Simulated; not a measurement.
BH2ClF2: several calculations on one system

Part 1: Relaxation

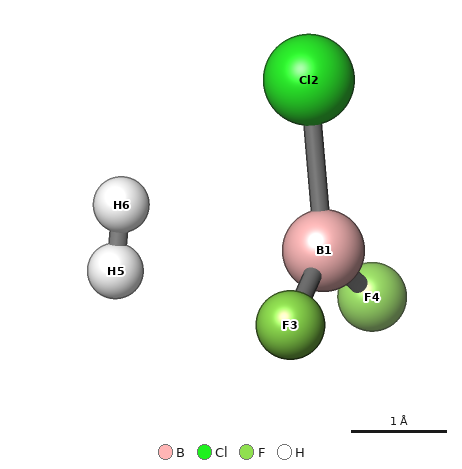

BH2ClF2, before the relaxation. Style: ball-and-stick. Shown at a tilt.

The run was meant to prepare an end point of a later path (reaction) calculation, from a guessed geometry; whether the relaxed structure still is that end point isn't judged here.

All numbers below come from RHF/def2-SVP.

Input
```yaml
crystal:
  periodic: [false, false, false]
  atoms:
    - { symbol: B, position_ang: [-0.002865, 0.270018, 0.136748] }
    - { symbol: Cl, position_ang: [-0.019213, 0.647834, 1.910612] }
    - { symbol: F, position_ang: [1.123331, 0.201066, -0.496305] }
    - { symbol: F, position_ang: [-1.119243, 0.129592, -0.501713] }
    - { symbol: H, position_ang: [0.073712, -2.096279, 0.510632] }
    - { symbol: H, position_ang: [0.062078, -1.822831, 1.166327] }
basis:
  gaussian: { orbitals: def2-SVP }
hamiltonian:
  xc: hf
relax:
  f_tol: 0.03
  max_steps: 50
```

Launched with:
```bash
dft run input.yaml --threads 1 --pin off --max-ram 2048MiB --backend cpu --events-out ev --progress --plain --runs-dir out
```

Question: Predict the outcome.

Answer: The atom that moves furthest after the best rigid fit is H6 (0.64 Å). By element the largest moves are H 0.64 Å, Cl 0.45 Å, B 0.30 Å, F 0.21 Å. Among the contacts that change: B1–Cl2 1.814 → 1.749 Å, H5–H6 0.711 → 0.747 Å, B1–F3 1.294 → 1.298 Å. Over 8 accepted moves (9 points after the start) the energy falls by 5.29 kcal/mol. Largest force component: 1.4 eV/Å at the start, 0.027 eV/Å at the end. The line search rejected the trial step at point 2 of the run, counted from 0. The run took 8.2 s on 1 thread of Arm Neoverse V2, on a shared host, peak memory 0.12 GiB.

History of the run:

```csv
step,"E − E(0), kcal/mol","largest force component, eV/Å",note
0,0.00,1.3579,
1,-3.49,0.8916,
2,-1.11,2.0254,rejected
3,-3.93,0.8706,
4,-4.85,0.4052,
5,-5.17,0.1745,
6,-5.23,0.1148,
7,-5.27,0.0932,
8,-5.28,0.0713,
9,-5.29,0.0266,
```

The structure at the end:

```xyz
6

B    -0.0125    0.5683    0.1256
Cl   -0.0330    1.0846    1.7960
F     1.1124    0.4124   -0.5025
F    -1.1221    0.3411   -0.5079
H     0.0912   -2.6239    0.5441
H     0.0818   -2.4532    1.2710
```

After the run, drawn alike:

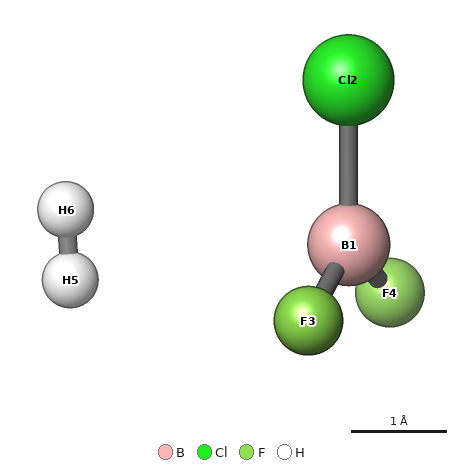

Limits of the set-up: the start holds two separate molecules, 2.3 Å apart at their closest, whose relative position is a soft coordinate and is computed without a dispersion correction; Hartree-Fock leaves out electron correlation.

Part 2: Relaxation

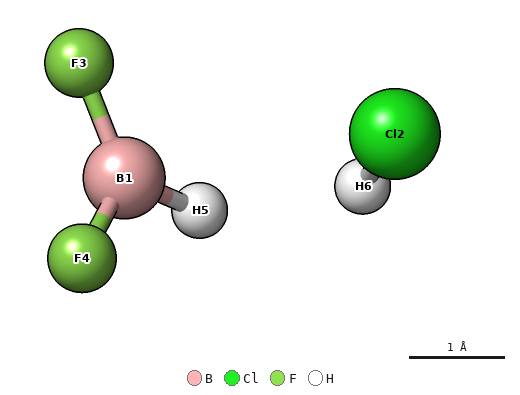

Starting structure of BH2ClF2. The picture is a ball-and-stick view, seen at a tilt.

The run was meant to prepare an end point of a later path (reaction) calculation, from a guessed geometry; whether the relaxed structure still is that end point isn't judged here.

Level of theory: RHF/def2-SVP.

The input:
```yaml
crystal:
  periodic: [false, false, false]
  atoms:
    - { symbol: B, position_ang: [0.021902, -0.392566, -0.434335] }
    - { symbol: Cl, position_ang: [0.031731, -0.023573, 2.610567] }
    - { symbol: F, position_ang: [1.124405, 0.207515, -0.773064] }
    - { symbol: F, position_ang: [-1.114995, 0.158827, -0.740756] }
    - { symbol: H, position_ang: [0.051726, -1.451829, 0.106597] }
    - { symbol: H, position_ang: [0.003031, -1.168974, 1.957291] }
basis:
  gaussian: { orbitals: def2-SVP }
hamiltonian:
  xc: hf
relax:
  f_tol: 0.03
  max_steps: 50
```

Launched with:
```bash
dft run input.yaml --threads 1 --pin off --max-ram 2048MiB --backend cpu --events-out ev --progress --plain --runs-dir out
```

What does the optimiser find from here?

Answer. The atom that moves furthest after the best rigid fit is H6 (1.03 Å). By element the largest moves are H 1.03 Å, B 0.28 Å, F 0.14 Å, Cl 0.08 Å. Near-neighbour distances that change, for instance: Cl2–H6 1.319 → 1.273 Å. Over 12 accepted moves (16 points after the start) the energy falls by 5.14 kcal/mol. The largest force component goes from 1.3 to 0.028 eV/Å. The line search rejected the trial steps at points 2, 8, 10, 14 of the run, counted from 0.

Final geometry:

```xyz
6

B     0.0252   -0.3892   -0.7187
Cl    0.0430   -0.0095    2.6870
F     1.1220    0.2981   -0.8737
F    -1.1122    0.2336   -0.8545
H     0.0607   -1.5578   -0.4973
H    -0.0209   -1.2459    2.9836
```

After the run, drawn alike:

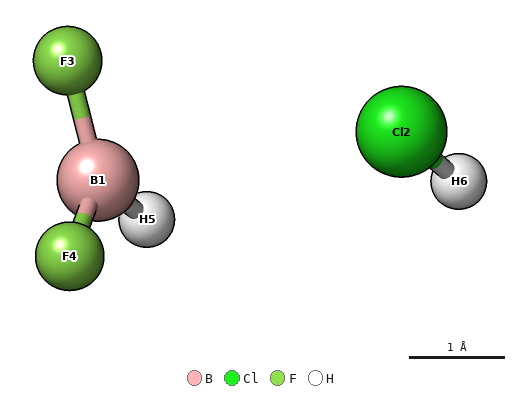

Limits of the set-up: Hartree-Fock leaves out electron correlation.

Part 3: Path

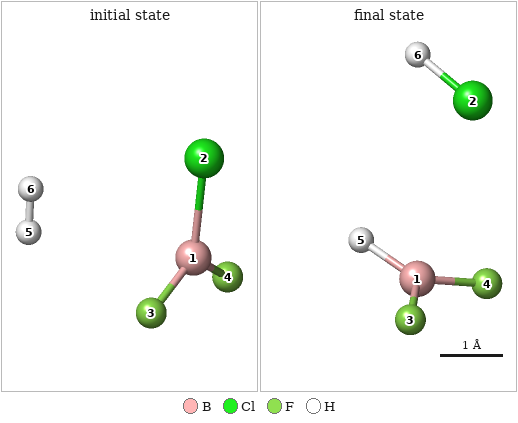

The two relaxed end points of a path for BH2ClF2, made up at the start of BClF2 and H2. A ball-and-stick model, seen at a tilt.

Theory: RHF/def2-SVP.

Run with 7 movable images; climbing image; force threshold 0.05 eV/Å; iteration limit 60.

Start:
```xyz
6

B    -0.0125    0.5704    0.1321
Cl   -0.0327    1.0760    1.8059
F     1.1122    0.4186   -0.4972
F    -1.1223    0.3473   -0.5026
H     0.0912   -2.6244    0.5301
H     0.0820   -2.4584    1.2580
```

End:
```xyz
6

B     0.0266   -0.2639   -0.7060
Cl    0.0262   -0.2502    2.7209
F     1.1056    0.4638   -0.7809
F    -1.1262    0.3405   -0.7804
H     0.0919   -1.4482   -0.6105
H    -0.0062   -1.5126    2.8833
```

Q: Predict the minimum-energy path and its barrier.

A: Forward barrier 2.35 eV, backward barrier 1.97 eV, with image 4 at the top; the reaction energy is +0.38 eV. Breaking: B1–Cl2 (1.75 → 2.12 at the top → 3.43 Å), H5–H6 (0.75 → 1.02 at the top → 3.50 Å). Forming: B1–H5 (3.22 → 1.32 at the top → 1.19 Å), Cl2–H6 (3.58 → 1.56 at the top → 1.27 Å). The band converged in 45 iterations, with a climbing image at the top. At the top, the vibrational analysis gives one imaginary mode (1465i cm⁻¹), as a transition state must have.

Energies of the converged images:

| image | path (Å) | E (eV) |
| --- | --- | --- |
| 0 | 0.00 | 0.000 |
| 1 | 0.58 | 0.025 |
| 2 | 1.15 | 0.204 |
| 3 | 1.73 | 0.939 |
| 4 | 2.31 | 2.346 |
| 5 | 2.89 | 1.013 |
| 6 | 3.48 | 0.524 |
| 7 | 4.07 | 0.405 |
| 8 | 4.65 | 0.381 |

The geometry at the top of the path:

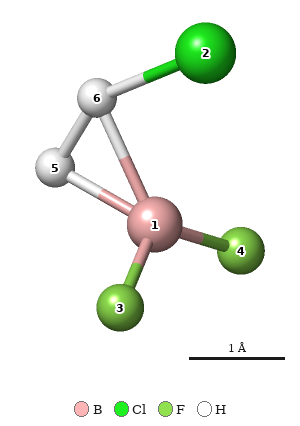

Limits of the set-up: the start holds two separate molecules, 3.2 Å apart at their closest, whose relative position is a soft coordinate and is computed without a dispersion correction; Hartree-Fock leaves out electron correlation.

The run took 3 min on 1 thread of Arm Neoverse V2, with other jobs on the host, peak memory 0.12 GiB.
